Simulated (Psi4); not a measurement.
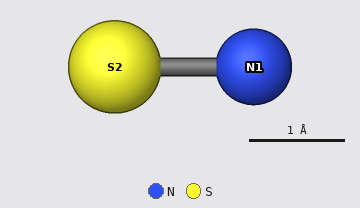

*The input geometry (ball-and-stick view, seen on its broad side; atoms are numbered from 1 in the order of the input).*

# Run report: NS, polarizability calculation

- system: NS (Mononitrogen monosulfide), multiplicity 2, SMILES [N]=S
- method: HF/cc-pVDZ-F12, UHF (Psi4 1.11)

The run did not end well. The geometry comes from this level: GFN2-xTB.

Input file (ns.py)
```python
import psi4

psi4.set_memory('1600 MB')
psi4.set_num_threads(1)
psi4.set_output_file('psi4.out', False)

m = psi4.geometry("""
0 2
N      0.00000000     0.00000000     0.00000000
S      0.00000000     0.00000000     2.76500947
units bohr
symmetry c1
""")

options = {'basis': 'cc-pVDZ-F12', 'reference': 'uhf', 'puream': True, 'scf_type': 'pk', 'maxiter': 150}
psi4.set_options(options)

e, wfn = psi4.properties("hf", properties=['dipole_polarizabilities'], return_wfn=True)
print(f'total energy {e:.8f} hartree = {e * 27.211386:.5f} eV')
for k, v in sorted(psi4.core.scalar_variables().items()):
    print(f'{k:45s} {v:18.10f}')
```

Run as:
```bash
python ns.py
```

Output
```
Psi4 1.11 release

   => Loading Basis Set <=

    Name: CC-PVDZ-F12
    Role: ORBITAL
    Keyword: BASIS

         ---------------------------------------------------------
                                   SCF
                              UHF Reference
                        1 Threads,   1525 MiB Core
         ---------------------------------------------------------

  ==> Geometry <==

    Molecular point group: c1
    Full point group: C_inf_v

    Geometry (in Bohr), charge = 0, multiplicity = 2:

       Center              X                  Y                   Z               Mass
    ------------   -----------------  -----------------  -----------------  -----------------
         N            0.000000000000     0.000000000000    -1.922845033526    14.003074004430
         S            0.000000000000     0.000000000000     0.842164436474    31.972071174400

  Running in c1 symmetry.

  Rotational constants: A = ************  B =      0.80859  C =      0.80859 [cm^-1]
  Rotational constants: A = ************  B =  24241.00616  C =  24241.00616 [MHz]
  Nuclear repulsion =   40.506190382053198

  Charge       = 0
  Multiplicity = 2
  Electrons    = 23
  Nalpha       = 12
  Nbeta        = 11

  ==> Algorithm <==

  SCF Algorithm Type is PK.
  DIIS enabled.
  MOM disabled.
  Fractional occupation disabled.
  Guess Type is SAD.
  Energy threshold   = 1.00e-06
  Density threshold  = 1.00e-06
  Integral threshold = 1.00e-12

  ==> Primary Basis <==

  Basis Set: CC-PVDZ-F12
    Blend: CC-PVDZ-F12
    Number of shells: 27
    Number of basis functions: 69
    Number of Cartesian functions: 74
    Spherical Harmonics?: true
    Max angular momentum: 2

  ==> Integral Setup <==

  Using in-core PK algorithm.
   Calculation information:
      Number of atoms:                   2
      Number of AO shells:              27
      Number of primitives:             92
      Number of atomic orbitals:        74
      Number of basis functions:        69

      Integral cutoff                 1.00e-12
      Number of threads:                 1

  Performing in-core PK
  Using 5834640 doubles for integral storage.
  We computed 71628 shell quartets total.
  Whereas there are 71631 unique shell quartets.

  ==> DiskJK: Disk-Based J/K Matrices <==

    J tasked:                  Yes
    K tasked:                  Yes
    wK tasked:                  No
    Memory [MiB]:             1144
    Schwarz Cutoff:          1E-12

  Minimum eigenvalue in the overlap matrix is 1.6846841916E-03.
  Reciprocal condition number of the overlap matrix is 3.4138010121E-04.
    Using symmetric orthogonalization.

  ==> Pre-Iterations <==

  SCF Guess: Superposition of Atomic Densities via on-the-fly atomic UHF (no occupation information).

   -------------------------
    Irrep   Nso     Nmo
   -------------------------
     A         69      69
   -------------------------
    Total      69      69
   -------------------------

  ==> Iterations <==

                        Total Energy        Delta E     RMS |[F,P]|

   @UHF iter SAD:  -451.36806428611379   -4.51368e+02   0.00000e+00
   @UHF iter   1:  -451.87035843251027   -5.02294e-01   5.29643e-03 DIIS/ADIIS
   @UHF iter   2:  -451.89090586007507   -2.05474e-02   4.98688e-03 DIIS/ADIIS
   @UHF iter   3:  -451.94316135757197   -5.22555e-02   6.85192e-04 DIIS/ADIIS
   @UHF iter   4:  -451.94571489277013   -2.55354e-03   3.58248e-04 DIIS/ADIIS
   @UHF iter   5:  -451.94669987494575   -9.84982e-04   1.64755e-04 DIIS/ADIIS
   @UHF iter   6:  -451.94707204822089   -3.72173e-04   1.08309e-04 DIIS/ADIIS
   @UHF iter   7:  -451.94732987536975   -2.57827e-04   1.00767e-04 DIIS/ADIIS
   @UHF iter   8:  -451.94749081156044   -1.60936e-04   1.02382e-04 DIIS/ADIIS
   @UHF iter   9:  -451.94715638785851    3.34424e-04   9.57634e-05 DIIS
[... 131 lines of further cycles ...]
   @UHF iter 141:  -451.94607914040989   -5.76973e-05   3.04944e-05 DIIS
   @UHF iter 142:  -451.94581982108690    2.59319e-04   3.96460e-05 DIIS
   @UHF iter 143:  -451.94601193479747   -1.92114e-04   2.71622e-05 DIIS
   @UHF iter 144:  -451.94593497155387    7.69632e-05   3.01040e-05 DIIS
   @UHF iter 145:  -451.94592101362798    1.39579e-05   4.83291e-05 DIIS
   @UHF iter 146:  -451.94608364028386   -1.62627e-04   3.94725e-05 DIIS
   @UHF iter 147:  -451.94610125905643   -1.76188e-05   3.31644e-05 DIIS
   @UHF iter 148:  -451.94602261156393    7.86475e-05   2.94040e-05 DIIS
   @UHF iter 149:  -451.94609067089630   -6.80593e-05   3.73430e-05 DIIS
   @UHF iter 150:  -451.94606455187738    2.61190e-05   3.32890e-05 DIIS

PsiException: Could not converge SCF iterations in 150 iterations.

  Failed to converge.
```

Standard output
```
Traceback (most recent call last):
  [frames left out]
psi4.driver.p4util.exceptions.SCFConvergenceError: Could not converge SCF iterations in 150 iterations.
```

What the run reported

```tsv
quantity	value
outcome	not converged
hardware	1 thread of Intel Xeon (Sapphire Rapids), 16 GiB of memory available, shared host
wall time	6 s
peak memory	0.43 GiB
```

Diagnosis

The run did not converge: “psi4.driver.p4util.exceptions.SCFConvergenceError: Could not converge SCF iterations in 150 iterations.” Its last values are not results.
